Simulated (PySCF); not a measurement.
# ZrO2 (zirconia) at SCS-MP2/def2-QZVPP (density fitting with def2-universal-jkfit, core potential)

Aim: the energy difference between two shapes of ZrO2 (zirconia) at SCS-MP2/def2-QZVPP (density fitting with def2-universal-jkfit, core potential), from 2 runs. The job is set up through a Python script.

Program for the calculation: PySCF 2.14.0.

3 further runs of the same task are left out: 3 that didn't finish.

### Step 1. The system as given

ZrO2 has 3 atoms, charge 0, and is taken as a singlet. As SMILES, `[O]=[Zr]=[O]`. Geometry: relaxed at PBE0-D4/def2-TZVP.

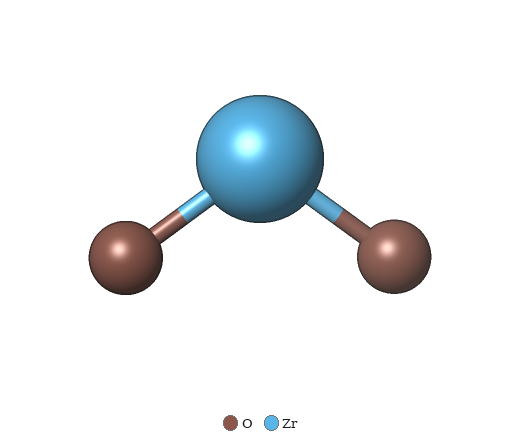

Viewed from a chosen angle; oxygen brown, zirconium blue.

### Step 2. The energy at SCS-MP2/def2-QZVPP (density fitting with def2-universal-jkfit, core potential)

Contents of input.xyz:

```xyz
3
O2Zr
O      0.654500     1.252500     0.388400
Zr     0.348500    -0.481700     0.351800
O     -1.003000    -0.770800    -0.740100
```

Contents of input.py:

```python
from pyscf import gto, mp

system = gto.Mole()
system.atom = 'input.xyz'
system.max_memory = 1860
system.verbose = 3
system.spin = 0
system.basis = 'def2-qzvpp'
system.ecp = {'Zr': 'def2-svp'}
system.build()

mf = system.RHF()
mf = mf.density_fit(auxbasis='def2-universal-jkfit')
mf.max_cycle = 100
mf.kernel()
if not mf.converged:
    mf = mf.newton().run(mf.mo_coeff, mf.mo_occ)

pt = mp.MP2(mf, frozen=2).run()
energy = mf.e_tot + 1.2 * pt.e_corr_os + pt.e_corr_ss / 3
print('E = %.10f Eh' % energy)
```

Command:

```
$ OMP_NUM_THREADS=1 python input.py
```

What it wrote:

```text
converged SCF energy = -196.343183445206
E(DFRMP2) = -197.29175697169  E_corr = -0.948573526483633
E(SCS-DFRMP2) = -197.24835565668  E_corr = -0.905172211473844
E = -197.2483556567 Eh
```

Wall time 3.9 s (1 thread of Arm Neoverse V1, shared host); peak memory 0.24 GiB.

### Step 3. The distorted shape, same level

Contents of geometry.xyz:

```xyz
3

O      0.676923     1.278967     0.411240
Zr     0.385241    -0.476300     0.321389
O     -1.066827    -0.735713    -0.661031
```

Contents of job.py:

```python
from pyscf import gto, mp

mol = gto.M(
    atom='geometry.xyz',
    max_memory=1860,
    verbose=3,
    basis='def2-qzvpp',
    ecp={'Zr': 'def2-svp'},
)

myscf = mol.RHF()
myscf = myscf.density_fit(auxbasis='def2-universal-jkfit')
myscf.max_cycle = 100
myscf.kernel()
if not myscf.converged:
    myscf = myscf.newton().run(myscf.mo_coeff, myscf.mo_occ)

pt = mp.MP2(myscf, frozen=2).run()
etot = myscf.e_tot + 1.2 * pt.e_corr_os + pt.e_corr_ss / 3
print('E = %.10f Eh' % etot)
```

Command:

```
$ OMP_NUM_THREADS=1 python job.py
```

What it wrote:

```text
converged SCF energy = -196.341520455713
E(DFRMP2) = -197.292339644165  E_corr = -0.950819188451736
E(SCS-DFRMP2) = -197.248878329769  E_corr = -0.907357874056008
E = -197.2488783298 Eh
```

Wall time 4.2 s (1 thread of Arm Neoverse V1, shared host); peak memory 0.24 GiB.

### Step 4. Results

At SCS-MP2/def2-QZVPP (density fitting with def2-universal-jkfit, core potential), 2 core orbitals frozen:

| quantity | value |
| --- | --- |
| first shape: total energy | -197.24836 Eh |
| first shape: dipole moment (Hartree–Fock density) | 9.41 D |
| first shape: HOMO energy (Hartree–Fock orbitals) | -10.48 eV |
| first shape: LUMO energy (Hartree–Fock orbitals) | -1.21 eV |
| first shape: HOMO–LUMO gap (Hartree–Fock orbitals) | 9.27 eV |
| first shape: correlation energy (2 core orbitals frozen) | -905.2 mEh |
| distorted shape: total energy | -197.24888 Eh |
| distorted shape: dipole moment (Hartree–Fock density) | 9.54 D |
| distorted shape: HOMO energy (Hartree–Fock orbitals) | -10.46 eV |
| distorted shape: LUMO energy (Hartree–Fock orbitals) | -1.26 eV |
| distorted shape: HOMO–LUMO gap (Hartree–Fock orbitals) | 9.20 eV |
| distorted shape: correlation energy (2 core orbitals frozen) | -907.4 mEh |
| energy change with the atoms displaced | -0.014 eV |

**Reading.** With the atoms displaced the energy falls by 0.01 eV (1.4 kJ/mol). The first shape isn't relaxed at this level, so the change isn't measured from a minimum. Mulliken charges (distorted shape) of the mean-field density run from -0.74 on O1 to +1.48 on Zr2; in a basis this large or diffuse they mean little.
